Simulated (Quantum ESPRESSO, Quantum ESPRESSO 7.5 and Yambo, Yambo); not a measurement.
# Quasiparticle gap of ZrS2 (1T monolayer) in Yambo

Wanted: ground state, empty states, screening and self-energy for ZrS2 (1T monolayer).

Main program and level: Quantum ESPRESSO 7.5 and Yambo 5.3.0; PBE and many-body steps on it, plane waves.

## (1) Starting point

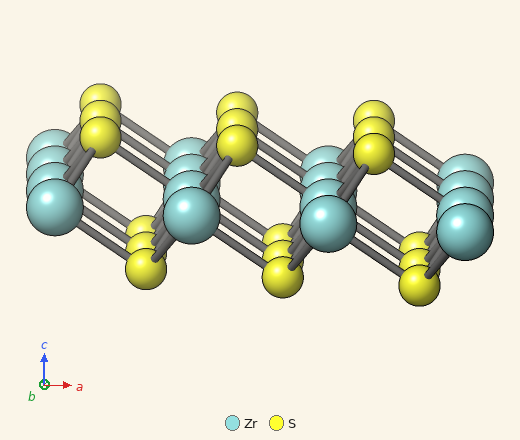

The starting structure, seen nearly edge on (zirconium light teal, sulfur yellow). 3×3×1 cells are drawn. Some periodic images of atoms are drawn too.

The cell holds 3 atoms: 1 Zr and 2 S. Cell: a = 3.686 Å, b = 3.686 Å, c = 16.000 Å, α = 90.0°, β = 90.0°, γ = 120.0°. Vacuum lies along c.

The structure was relaxed with PBE. The runs that relaxed it are not among those shown.

## (2) Ground state

This step: Quantum ESPRESSO 7.5; DFT, PBE with spin-orbit coupling, plane waves, norm-conserving pseudopotentials.

The ground-state density comes first.

The input, pw.in:

```
&control
  calculation = 'scf'
  prefix = 'x'
  outdir = 'o'
  pseudo_dir = 'pseudo'
/
&system
  ibrav = 0
  nat = 3
  ntyp = 2
  ecutwfc = 58.0
  nbnd = 34
  force_symmorphic = .true.
  noncolin = .true.
  lspinorb = .true.
/
&electrons
  conv_thr = 1e-10
  electron_maxstep = 80
  mixing_beta = 0.5
/
ATOMIC_SPECIES
  Zr 91.224 Zr.upf
  S 32.06 S.upf
CELL_PARAMETERS angstrom
  3.6856801387 -0.0000000002 0.0000000000
  -1.8428400692 3.1918926304 0.0000000000
  0.0000000000 0.0000000000 16.0000000000
ATOMIC_POSITIONS crystal
  Zr 0.0000000000 0.0000000000 0.5000000000
  S 0.3333333333 0.6666666667 0.5905314989
  S 0.6666666667 0.3333333333 0.4094685011
K_POINTS automatic
  9 9 1 0 0 0
```

Launch:

```console
OMP_NUM_THREADS=1 mpirun -n 8 pw.x -nk 8 -in pw.in > pw.out
```

Log:

```text
Program PWSCF v.7.5 starts

     This program is part of the open-source Quantum ESPRESSO suite
     for quantum simulation of materials; please cite
         "P. Giannozzi et al., J. Phys.:Condens. Matter 21 395502 (2009);
         "P. Giannozzi et al., J. Phys.:Condens. Matter 29 465901 (2017);
         "P. Giannozzi et al., J. Chem. Phys. 152 154105 (2020);
     in publications or presentations arising from this work. More details at
     Message from routine setup:
     using ibrav=0 with symmetry is DISCOURAGED, use correct ibrav instead

     G-vector sticks info

     bravais-lattice index     =            0
     lattice parameter (alat)  =       6.9649  a.u.
     unit-cell volume          =    1270.2304 (a.u.)^3
     number of atoms/cell      =            3
     number of atomic types    =            2
     number of electrons       =        24.00
     number of Kohn-Sham states=           34
     kinetic-energy cutoff     =      58.0000  Ry
     charge density cutoff     =     232.0000  Ry
     scf convergence threshold =      1.0E-10
     mixing beta               =       0.5000
     number of iterations used =            8  plain     mixing
     Exchange-correlation= PBE
                           (   1   4   3   4   0   0   0)
     Non magnetic calculation with spin-orbit

     celldm(1)=   6.964926  celldm(2)=   0.000000  celldm(3)=   0.000000
     celldm(4)=   0.000000  celldm(5)=   0.000000  celldm(6)=   0.000000

     crystal axes: (cart. coord. in units of alat)
               a(1) = (   1.000000  -0.000000   0.000000 )
               a(2) = (  -0.500000   0.866025   0.000000 )
               a(3) = (   0.000000   0.000000   4.341125 )

     reciprocal axes: (cart. coord. in units 2 pi/alat)
               b(1) = (  1.000000  0.577350 -0.000000 )
               b(2) = (  0.000000  1.154701 -0.000000 )
               b(3) = ( -0.000000 -0.000000  0.230355 )
     Pseudo is Norm-conserving + core correction, Zval = 12.0
     Generated using ONCVPSP code by D. R. Hamann
     Using radial grid of 1622 points, 10 beta functions with:
     Pseudo is Norm-conserving + core correction, Zval =  6.0
     Generated using ONCVPSP code by D. R. Hamann
     Using radial grid of 1146 points, 10 beta functions with:
     Zr               12.00    91.22400     Zr( 1.00)
     S                 6.00    32.06000     S ( 1.00)

     12 Sym. Ops., with inversion, found

   Cartesian axes

     site n.     atom                  positions (alat units)
         1        Zr     tau(   1) = (   0.0000000   0.0000000   2.1705627  )
         2        S      tau(   2) = (  -0.0000000   0.5773503   2.5635713  )
         3        S      tau(   3) = (   0.5000000   0.2886751   1.7775541  )

     number of k points=    12
                       cart. coord. in units 2pi/alat
        k(    1) = (   0.0000000   0.0000000   0.0000000), wk =   0.0123457
        k(    2) = (   0.0000000   0.1283001   0.0000000), wk =   0.0740741
        k(    3) = (   0.0000000   0.2566001   0.0000000), wk =   0.0740741
        k(    4) = (   0.0000000   0.3849002   0.0000000), wk =   0.0740741
        k(    5) = (   0.0000000   0.5132002   0.0000000), wk =   0.0740741
        k(    6) = (   0.1111111   0.1924501   0.0000000), wk =   0.0740741
        k(    7) = (   0.1111111   0.3207501   0.0000000), wk =   0.1481481
        k(    8) = (   0.1111111   0.4490502   0.0000000), wk =   0.1481481
        k(    9) = (   0.1111111   0.5773503   0.0000000), wk =   0.0740741
        k(   10) = (   0.2222222   0.3849002   0.0000000), wk =   0.0740741
        k(   11) = (   0.2222222   0.5132002   0.0000000), wk =   0.1481481
        k(   12) = (   0.3333333   0.5773503   0.0000000), wk =   0.0246914

     Dense  grid:    75723 G-vectors     FFT dimensions: (  36,  36, 150)

     Initial potential from superposition of free atoms

     starting charge      23.9976, renormalised to      24.0000
     Starting wfcs are   36 randomized atomic wfcs

     per-process dynamical memory:   117.7 Mb

     Self-consistent Calculation

     iteration #  1     ecut=    58.00 Ry     beta= 0.50

     Threshold (ethr) on eigenvalues was too large:
     Diagonalizing with lowered threshold

     total energy              =    -145.67256711 Ry
     estimated scf accuracy    <       0.21115345 Ry

     iteration #  2     ecut=    58.00 Ry     beta= 0.50

     total energy              =    -145.70034331 Ry
     estimated scf accuracy    <       0.10333032 Ry

     iteration #  3     ecut=    58.00 Ry     beta= 0.50

     total energy              =    -145.72659097 Ry
     estimated scf accuracy    <       0.02068855 Ry

     iteration #  4     ecut=    58.00 Ry     beta= 0.50

     total energy              =    -145.72895082 Ry
     estimated scf accuracy    <       0.00117142 Ry

     iteration #  5     ecut=    58.00 Ry     beta= 0.50

     total energy              =    -145.72912883 Ry
     estimated scf accuracy    <       0.00039894 Ry

     iteration #  6     ecut=    58.00 Ry     beta= 0.50

     total energy              =    -145.72917204 Ry
     estimated scf accuracy    <       0.00001437 Ry

     iteration #  7     ecut=    58.00 Ry     beta= 0.50

     total energy              =    -145.72917819 Ry
     estimated scf accuracy    <       0.00000468 Ry

     iteration #  8     ecut=    58.00 Ry     beta= 0.50

     total energy              =    -145.72917875 Ry
     estimated scf accuracy    <       0.00000065 Ry

     iteration #  9     ecut=    58.00 Ry     beta= 0.50

     total energy              =    -145.72917883 Ry
     estimated scf accuracy    <       0.00000003 Ry

     iteration # 10     ecut=    58.00 Ry     beta= 0.50

     total energy              =    -145.72917884 Ry
     estimated scf accuracy    <       0.00000002 Ry

     iteration # 11     ecut=    58.00 Ry     beta= 0.50

     total energy              =    -145.72917884 Ry
     estimated scf accuracy    <          8.1E-10 Ry

     iteration # 12     ecut=    58.00 Ry     beta= 0.50

     total energy              =    -145.72917884 Ry
     estimated scf accuracy    <          1.0E-10 Ry

     iteration # 13     ecut=    58.00 Ry     beta= 0.50

     End of self-consistent calculation

          k = 0.0000 0.0000 0.0000 (  9571 PWs)   bands (ev):

   -50.4772 -50.4772 -29.6518 -29.6518 -27.9339 -27.9339 -27.8310 -27.8310
   -13.9441 -13.9441 -12.8022 -12.8022  -5.2506  -5.2506  -4.2080  -4.2080
    -4.1934  -4.1934  -2.3866  -2.3866  -1.6397  -1.6397  -1.5579  -1.5579
     0.0856   0.0856   0.0898   0.0898   1.0334   1.0334   3.6250   3.6251
     3.6264   3.6264

          k = 0.0000 0.1283 0.0000 (  9531 PWs)   bands (ev):

   -50.4752 -50.4752 -29.6595 -29.6595 -27.9372 -27.9372 -27.8497 -27.8497
   -13.8228 -13.8228 -12.8214 -12.8214  -5.0998  -5.0998  -4.4245  -4.4245
    -4.1273  -4.1273  -2.3536  -2.3536  -2.1259  -2.1259  -1.9091  -1.9091
     0.1652   0.1652   0.4799   0.4799   1.2027   1.2027   3.1082   3.1082
     3.5499   3.5499

          k = 0.0000 0.2566 0.0000 (  9517 PWs)   bands (ev):

   -50.4699 -50.4699 -29.6797 -29.6797 -27.9545 -27.9545 -27.8865 -27.8865
   -13.5089 -13.5089 -12.8629 -12.8629  -4.8352  -4.8352  -4.6068  -4.6068
    -3.9784  -3.9784  -3.5536  -3.5536  -2.3631  -2.3631  -1.9629  -1.9629
     0.0004   0.0004   1.1039   1.1039   1.5574   1.5574   2.8798   2.8798
     3.5184   3.5184

          k = 0.0000 0.3849 0.0000 (  9476 PWs)   bands (ev):

     [... further k-points ...]

     highest occupied, lowest unoccupied level (ev):    -1.5579   -0.3827

!    total energy              =    -145.72917884 Ry
     estimated scf accuracy    <          4.6E-11 Ry

     The total energy is the sum of the following terms:
     one-electron contribution =    -510.49960704 Ry
     hartree contribution      =     256.03040204 Ry
     xc contribution           =     -32.71883804 Ry
     ewald contribution        =     141.45886420 Ry

     convergence has been achieved in  13 iterations

     XML data file, charge density, pseudopotentials, collected wavefunctions

=------------------------------------------------------------------------------=
   JOB DONE.
=------------------------------------------------------------------------------=
```

Elapsed: 36 s, on 8 MPI ranks of Arm Neoverse V1, shared host; peak memory 1.6 GiB.

Numbers from this step:

| Quantity | Value |
| --- | --- |
| total energy | -1982.7465 eV |
| gap | 1.175 eV |
| k of the valence top | 0, 0, 0 |
| k of the conduction bottom | 0, 0.4444, 0 |
| least direct gap | 1.643 eV |

The gap is indirect, with the least direct gap 0.47 eV higher.

## (3) Bands along the symmetry lines

Levels along a band path, at the cheap level, show where the edges lie and whether the meshes to come will hold them.

The input, pw.in:

```
&control
  calculation = 'bands'
  prefix = 'x'
  outdir = 'o'
  pseudo_dir = 'pseudo'
/
&system
  ibrav = 0
  nat = 3
  ntyp = 2
  ecutwfc = 58.0
  nbnd = 36
  force_symmorphic = .true.
  noncolin = .true.
  lspinorb = .true.
/
&electrons
  conv_thr = 1e-9
  electron_maxstep = 80
  diago_full_acc = .true.
  diago_thr_init = 5e-6
/
ATOMIC_SPECIES
  Zr 91.224 Zr.upf
  S 32.06 S.upf
CELL_PARAMETERS angstrom
  3.6856801387 -0.0000000002 0.0000000000
  -1.8428400692 3.1918926304 0.0000000000
  0.0000000000 0.0000000000 16.0000000000
ATOMIC_POSITIONS crystal
  Zr 0.0000000000 0.0000000000 0.5000000000
  S 0.3333333333 0.6666666667 0.5905314989
  S 0.6666666667 0.3333333333 0.4094685011
K_POINTS crystal
  25
  0.00000000 0.00000000 0.00000000 1
  0.06250000 0.00000000 0.00000000 1
  0.12500000 0.00000000 0.00000000 1
  0.18750000 0.00000000 0.00000000 1
  0.25000000 0.00000000 0.00000000 1
  0.31250000 0.00000000 0.00000000 1
  0.37500000 0.00000000 0.00000000 1
  0.43750000 0.00000000 0.00000000 1
  0.50000000 0.00000000 0.00000000 1
  0.47916667 0.04166667 0.00000000 1
  0.45833333 0.08333333 0.00000000 1
  0.43750000 0.12500000 0.00000000 1
  0.41666666 0.16666666 0.00000000 1
  0.39583333 0.20833333 0.00000000 1
  0.37500000 0.25000000 0.00000000 1
  0.35416666 0.29166666 0.00000000 1
  0.33333333 0.33333333 0.00000000 1
  0.29166666 0.29166666 0.00000000 1
  0.25000000 0.25000000 0.00000000 1
  0.20833333 0.20833333 0.00000000 1
  0.16666666 0.16666666 0.00000000 1
  0.12500000 0.12500000 0.00000000 1
  0.08333333 0.08333333 0.00000000 1
  0.04166667 0.04166667 0.00000000 1
  0.00000000 0.00000000 0.00000000 1
```

Log:

```text
[banner, memory and clock lines left out]
Program PWSCF v.7.5 starts

     Atomic positions and unit cell read from directory:
     o/x.save/

     Message from routine setup:
     using ibrav=0 with symmetry is DISCOURAGED, use correct ibrav instead

     G-vector sticks info

     bravais-lattice index     =            0
     lattice parameter (alat)  =       6.9649  a.u.
     unit-cell volume          =    1270.2304 (a.u.)^3
     number of atoms/cell      =            3
     number of atomic types    =            2
     number of electrons       =        24.00
     number of Kohn-Sham states=           36
     kinetic-energy cutoff     =      58.0000  Ry
     charge density cutoff     =     232.0000  Ry
     Exchange-correlation= PBE
                           (   1   4   3   4   0   0   0)
     Non magnetic calculation with spin-orbit

     celldm(1)=   6.964926  celldm(2)=   0.000000  celldm(3)=   0.000000
     celldm(4)=   0.000000  celldm(5)=   0.000000  celldm(6)=   0.000000

     crystal axes: (cart. coord. in units of alat)
               a(1) = (   1.000000  -0.000000   0.000000 )
               a(2) = (  -0.500000   0.866025   0.000000 )
               a(3) = (   0.000000   0.000000   4.341125 )

     reciprocal axes: (cart. coord. in units 2 pi/alat)
               b(1) = (  1.000000  0.577350 -0.000000 )
               b(2) = (  0.000000  1.154701 -0.000000 )
               b(3) = ( -0.000000 -0.000000  0.230355 )
     Pseudo is Norm-conserving + core correction, Zval = 12.0
     Generated using ONCVPSP code by D. R. Hamann
     Using radial grid of 1622 points, 10 beta functions with:
     Pseudo is Norm-conserving + core correction, Zval =  6.0
     Generated using ONCVPSP code by D. R. Hamann
     Using radial grid of 1146 points, 10 beta functions with:
     Zr               12.00    91.22400     Zr( 1.00)
     S                 6.00    32.06000     S ( 1.00)

     12 Sym. Ops., with inversion, found

   Cartesian axes

     site n.     atom                  positions (alat units)
         1        Zr     tau(   1) = (   0.0000000   0.0000000   2.1705627  )
         2        S      tau(   2) = (  -0.0000000   0.5773503   2.5635713  )
         3        S      tau(   3) = (   0.5000000   0.2886751   1.7775541  )

     number of k points=    25
                       cart. coord. in units 2pi/alat
        k(    1) = (   0.0000000   0.0000000   0.0000000), wk =   0.0400000
        k(    2) = (   0.0625000   0.0360844   0.0000000), wk =   0.0400000
        k(    3) = (   0.1250000   0.0721688   0.0000000), wk =   0.0400000
[...]
[... 13 further rows ...]
        k(   24) = (   0.0416667   0.0721688   0.0000000), wk =   0.0400000
        k(   25) = (   0.0000000   0.0000000   0.0000000), wk =   0.0400000

     Dense  grid:    75723 G-vectors     FFT dimensions: (  36,  36, 150)

     The potential is recalculated from file :
     o/x.save/charge-density

     Starting wfcs are   36 randomized atomic wfcs

     Band Structure Calculation

     End of band structure calculation

          k = 0.0000 0.0000 0.0000 (  9571 PWs)   bands (ev):

   -50.4773 -50.4773 -29.6519 -29.6519 -27.9340 -27.9340 -27.8310 -27.8310
   -13.9441 -13.9441 -12.8022 -12.8022  -5.2506  -5.2506  -4.2081  -4.2081
    -4.1934  -4.1934  -2.3867  -2.3867  -1.6398  -1.6398  -1.5579  -1.5579
[...]
3.6264   3.6264   3.9227   3.9227

          k = 0.0625 0.0361 0.0000 (  9547 PWs)   bands (ev):

[...]
3.5966   3.5966   4.0387   4.0387

          k = 0.1250 0.0722 0.0000 (  9535 PWs)   bands (ev):

[...]
3.5368   3.5368   4.3412   4.3412

[...]
k = 0.0417 0.0722 0.0000 (  9561 PWs)   bands (ev):

[...]
3.5754   3.5754   4.0790   4.0791

          k = 0.0000 0.0000 0.0000 (  9571 PWs)   bands (ev):

[...]
-4.1934  -4.1934  -2.3867  -2.3867  -1.6398  -1.6398  -1.5579  -1.5579
     0.0855   0.0855   0.0897   0.0897   1.0334   1.0334   3.6250   3.6250
     3.6264   3.6264   3.9227   3.9227

     XML data file, pseudopotentials, collected wavefunctions
```

Wall time 25 s (8 MPI ranks); peak memory 1.2 GiB.

This step gave:

- gap: 1.153 eV
- k of the valence top: 0, 0, 0
- k of the conduction bottom: 0.5, 0, 0
- least direct gap: 1.643 eV

The gap is 1.153 eV, −0.022 eV from the run before at this level.

The electronic bands at the labelled points (eV, zero at the top of the highest filled band):

```tsv
point	band 21	band 22	band 23	band 24	band 25	band 26	band 27	band 28
Γ	-0.08	-0.08	0.00	0.00	1.64	1.64	1.65	1.65
M	-1.17	-1.17	-0.96	-0.96	1.15	1.15	3.31	3.31
K	-1.80	-1.80	-1.55	-1.55	2.34	2.34	3.09	3.09
Γ	-0.08	-0.08	0.00	0.00	1.64	1.64	1.65	1.65
```

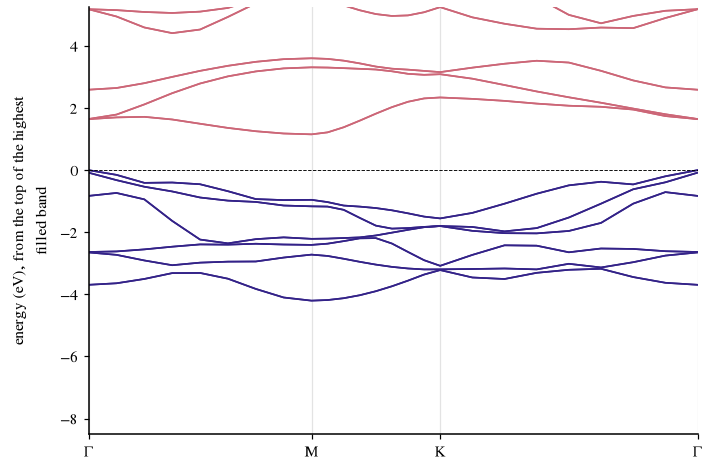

Electronic bands along the path; lines of filled and empty bands in two colours.

## (4) Empty states on the mesh, 6×6×1 mesh, 320 bands

The sums over transitions need many empty states on a uniform mesh; this step solves for them.

The input, pw.in:

```
&control
  calculation = 'nscf'
  prefix = 'x'
  outdir = 'o'
  pseudo_dir = 'pseudo'
/
&system
  ibrav = 0
  nat = 3
  ntyp = 2
  ecutwfc = 58.0
  nbnd = 320
  force_symmorphic = .true.
  noncolin = .true.
  lspinorb = .true.
/
&electrons
  conv_thr = 1e-9
  electron_maxstep = 80
  diago_full_acc = .true.
  diago_thr_init = 5e-6
/
ATOMIC_SPECIES
  Zr 91.224 Zr.upf
  S 32.06 S.upf
CELL_PARAMETERS angstrom
  3.6856801387 -0.0000000002 0.0000000000
  -1.8428400692 3.1918926304 0.0000000000
  0.0000000000 0.0000000000 16.0000000000
ATOMIC_POSITIONS crystal
  Zr 0.0000000000 0.0000000000 0.5000000000
  S 0.3333333333 0.6666666667 0.5905314989
  S 0.6666666667 0.3333333333 0.4094685011
K_POINTS automatic
  6 6 1 0 0 0
```

Launch:

```console
OMP_NUM_THREADS=1 mpirun -n 8 pw.x -nk 4 -in pw.in > pw.out
```

Log:

```text
[banner, memory and clock lines left out]
Program PWSCF v.7.5 starts

     Atomic positions and unit cell read from directory:
     o/x.save/

     Message from routine setup:
     using ibrav=0 with symmetry is DISCOURAGED, use correct ibrav instead

     bravais-lattice index     =            0
     lattice parameter (alat)  =       6.9649  a.u.
     unit-cell volume          =    1270.2304 (a.u.)^3
     number of atoms/cell      =            3
     number of atomic types    =            2
     number of electrons       =        24.00
     number of Kohn-Sham states=          320
     kinetic-energy cutoff     =      58.0000  Ry
     charge density cutoff     =     232.0000  Ry
     Exchange-correlation= PBE
                           (   1   4   3   4   0   0   0)
     Non magnetic calculation with spin-orbit

     celldm(1)=   6.964926  celldm(2)=   0.000000  celldm(3)=   0.000000
     celldm(4)=   0.000000  celldm(5)=   0.000000  celldm(6)=   0.000000

     crystal axes: (cart. coord. in units of alat)
               a(1) = (   1.000000  -0.000000   0.000000 )
               a(2) = (  -0.500000   0.866025   0.000000 )
               a(3) = (   0.000000   0.000000   4.341125 )

     reciprocal axes: (cart. coord. in units 2 pi/alat)
               b(1) = (  1.000000  0.577350 -0.000000 )
               b(2) = (  0.000000  1.154701 -0.000000 )
               b(3) = ( -0.000000 -0.000000  0.230355 )
     Pseudo is Norm-conserving + core correction, Zval = 12.0
     Generated using ONCVPSP code by D. R. Hamann
     Using radial grid of 1622 points, 10 beta functions with:
     Pseudo is Norm-conserving + core correction, Zval =  6.0
     Generated using ONCVPSP code by D. R. Hamann
     Using radial grid of 1146 points, 10 beta functions with:
     Zr               12.00    91.22400     Zr( 1.00)
     S                 6.00    32.06000     S ( 1.00)

     12 Sym. Ops., with inversion, found

   Cartesian axes

     site n.     atom                  positions (alat units)
         1        Zr     tau(   1) = (   0.0000000   0.0000000   2.1705627  )
         2        S      tau(   2) = (  -0.0000000   0.5773503   2.5635713  )
         3        S      tau(   3) = (   0.5000000   0.2886751   1.7775541  )

     number of k points=     7
                       cart. coord. in units 2pi/alat
        k(    1) = (   0.0000000   0.0000000   0.0000000), wk =   0.0277778
        k(    2) = (   0.0000000   0.1924501   0.0000000), wk =   0.1666667
        k(    3) = (   0.0000000   0.3849002   0.0000000), wk =   0.1666667
        k(    4) = (  -0.0000000  -0.5773503   0.0000000), wk =   0.0833333
        k(    5) = (   0.1666667   0.2886751   0.0000000), wk =   0.1666667
        k(    6) = (   0.1666667   0.4811252   0.0000000), wk =   0.3333333
        k(    7) = (   0.3333333   0.5773503   0.0000000), wk =   0.0555556

     Dense  grid:    75723 G-vectors     FFT dimensions: (  36,  36, 150)

     The potential is recalculated from file :
     o/x.save/charge-density

     Starting wfcs are   36 randomized atomic wfcs +  284 random wfcs

     Band Structure Calculation

     End of band structure calculation

          k = 0.0000 0.0000 0.0000 (  9571 PWs)   bands (ev):

   -50.4773 -50.4773 -29.6519 -29.6519 -27.9340 -27.9340 -27.8311 -27.8311
   -13.9441 -13.9441 -12.8022 -12.8022  -5.2506  -5.2506  -4.2081  -4.2081
    -4.1934  -4.1934  -2.3867  -2.3867  -1.6398  -1.6398  -1.5579  -1.5579
[...]
[... 28 further rows ...]
[...]
k = 0.0000 0.1925 0.0000 (  9527 PWs)   bands (ev):

[...]
[... 28 further rows ...]
[...]
k = 0.0000 0.3849 0.0000 (  9476 PWs)   bands (ev):

[...]
[... 28 further rows ...]
    46.6936  46.6936  46.9206  46.9206  47.3055  47.3055  47.3652  47.3652
    47.6324  47.6324  47.9022  47.9022  48.0607  48.0607  48.3291  48.3292

          k =-0.0000-0.5774 0.0000 (  9422 PWs)   bands (ev):

     [... further k-points ...]

     highest occupied, lowest unoccupied level (ev):    -1.5579   -0.4045

     XML data file, pseudopotentials, collected wavefunctions
```

The job ended after 2.1 min (8 MPI ranks; peak memory 2.6 GiB; 17 min of CPU time).

Numbers from this step:

```yaml
gap: 1.153 eV
k_of_the_valence_top: 0, 0, 0
k_of_the_conduction_bottom: 0, -0.5, 0
least_direct_gap: 1.643 eV
k_points_computed: 7
lowest_point_of_the_top_converged_band_above_the_valence_top: 47.77 eV
```

On this mesh the gap is 1.153 eV.

(Continued in part 2 of 2.)

[Paths, hosts, dates, memory and timing lines, banners, echoed tables and standing remarks are left out of the program output.]

[Logs are printed without paths, hosts, clocks, repeated set-up lines and the standing remarks that a program may print on its own settings, such as how far it seeks lower states.]

[Runs of the session that timed out or met a known fault of the program may be left out.]

[Hosts, paths, dates, database ids (printed as entryN), source tags and the programs' standing remarks are cut or masked in the printed files.]
